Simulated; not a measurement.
**C3H8AlGa: density, localisation and related maps**

Input

```
crystal:
  periodic: [false, false, false]
  atoms:
    - {symbol: C, position_ang: [1.342537, -1.982388, 1.533721]}
    - {symbol: C, position_ang: [0.548443, -0.916135, 1.290571]}
    - {symbol: C, position_ang: [-1.718549, -0.421332, -1.354751]}
    - {symbol: Al, position_ang: [0.039992, -0.243353, -0.519703]}
    - {symbol: Ga, position_ang: [2.512668, 0.465576, -0.131682]}
    - {symbol: H, position_ang: [1.827452, -2.539614, 0.719044]}
    - {symbol: H, position_ang: [1.547188, -2.360187, 2.545919]}
    - {symbol: H, position_ang: [0.134673, -0.433980, 2.193276]}
    - {symbol: H, position_ang: [-2.503243, 0.041594, -0.732152]}
    - {symbol: H, position_ang: [-1.759930, 0.057234, -2.346811]}
    - {symbol: H, position_ang: [-1.992993, -1.481951, -1.484979]}
    - {symbol: H, position_ang: [0.780661, 1.293930, -0.395130]}
    - {symbol: H, position_ang: [1.485567, -0.707518, -1.302060]}
basis:
  gaussian:
    orbitals: def2-SVPD
hamiltonian:
  xc: {name: PBE0}
output:
  forces: true
  orbitals: {seedname: orbitals}
```

Run with:

```sh
dft run input.yaml --threads 2 --pin off --max-ram 4350MiB --events-out events.jsonl --progress --plain --runs-dir runs
```

Geometry: r2SCAN-D4/def2-SVP.

Computed with an electronic-structure code, isolated molecule in a Gaussian basis; Kohn-Sham density functional theory, functional PBE0.

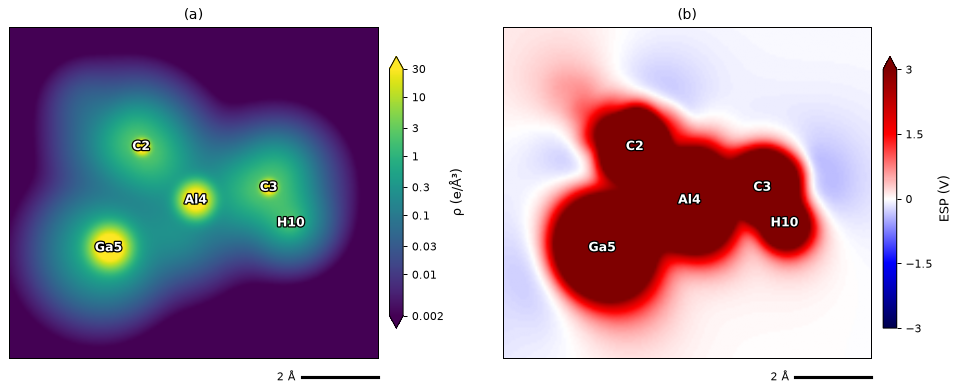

Figure 1. (a) total electron density; (b) electrostatic potential on the plane of atoms C2, Al4 and Ga5.

> Read the bonding off the picture.

Atoms in the plane: C, Al, Ga and H. C–Al (1.95 Å): ρ is about 0.71 e/Å³ halfway. Al–Ga (2.60 Å): the density is about 0.24 e/Å³ at the midpoint. C–H (1.10 Å): ρ at the midpoint is about 1.8 e/Å³. C–Al (2.00 Å): the density is about 0.67 e/Å³ at the midpoint. In this plane, outside the dense part of the molecule, the potential is most negative (−0.4 V) near C3.

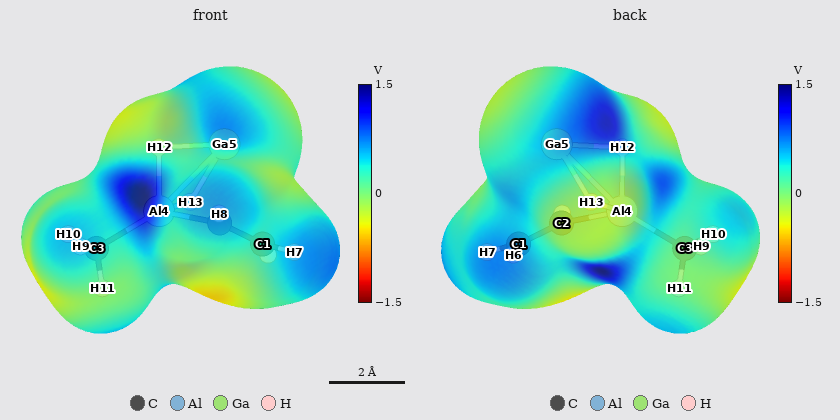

Figure 2. The electrostatic potential painted on the density surface at 0.002 e/bohr³, seen from the front and from behind; the colour scale runs from red (negative) to blue (positive).

> Where is the surface potential most negative and most positive?

The most negative region (about −0.5 V) lies over the π face of C1 and C2, the most positive (about +1.4 V) over Al4.

> How polar is the molecule by this calculation?

Its dipole moment is 0.49 D.

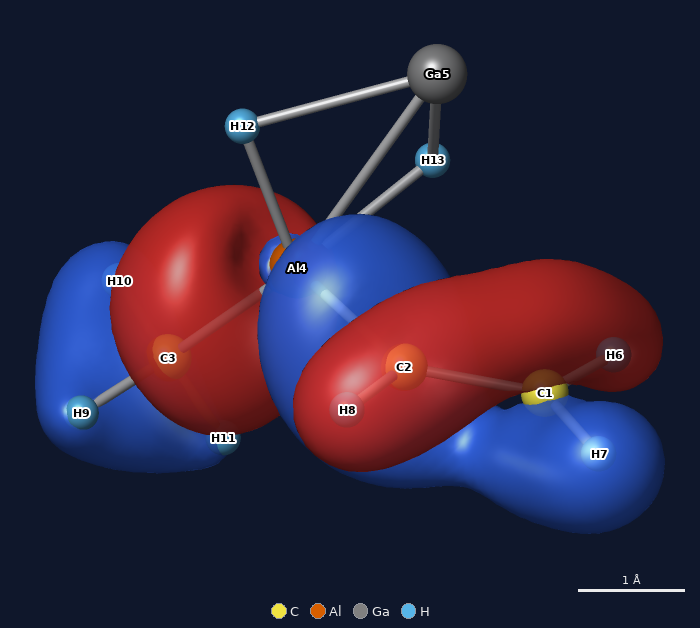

Figure 3. The HOMO−1 at ±0.1 Å⁻³ᐟ² (blue and red are the two phases), seen at an oblique angle.

> Where does this orbital lie, and at what energy?

It lies mainly on C2 (about 30 %), C3 (about 25 %), Al4 (about 15 %) and C1 (about 15 %). Its energy is −7.91 eV.

Run time: the run behind this (13 atoms in its input) took 8.7 s of wall time on 2 threads of Arm Neoverse V1. The host was shared, and the program was a development build.
